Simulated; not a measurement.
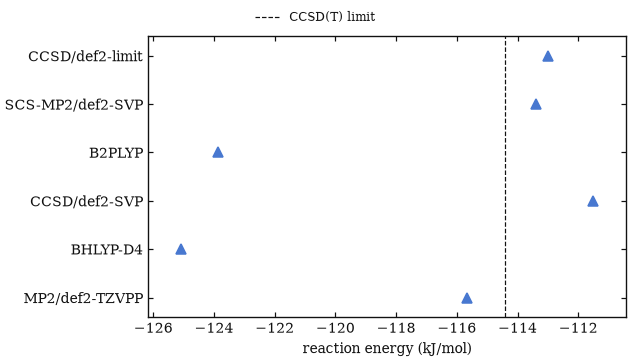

Electronic reaction energy of C₃H₈GeO (C[CH2][Ge][O]C) [singlet] + H₂S (S) → CH₄GeOS (C[O][Ge][SH]) [singlet] + C₂H₆ (CC) (SMILES in brackets) at several levels (functionals in def2-TZVPP unless a basis is named), isolated molecules at PBE0-D4 triple-zeta geometries, minima by their frequencies, no zero-point or thermal terms. The line is frozen-core CCSD(T) at the basis limit (MP2 extrapolated from triple and quadruple zeta, plus CCSD(T) less MP2 in a smaller set). B2PLYP holds a correlation term that converges slowly with the basis, so part of the distance to the limit is basis error. No dispersion term is added to B2PLYP. The distance of SCS-MP2/def2-SVP, CCSD/def2-SVP and MP2/def2-TZVPP to the limit includes basis error.

Question: What range do the values span, the line included?

Answer: From −125.1 kJ/mol (BHLYP-D4) to −111.5 kJ/mol (CCSD/def2-SVP).

Question: Which level comes closest to the line (CCSD(T) limit), and which misses most?

Answer: Closest SCS-MP2/def2-SVP (−113.4 kJ/mol), against −114.4 kJ/mol; farthest BHLYP-D4 (−125.1 kJ/mol).

Caveats: no scalar relativity up to krypton; outer-core shells are correlated without core-valence functions, which makes the correlated values less sure; one conformer of each flexible molecule.
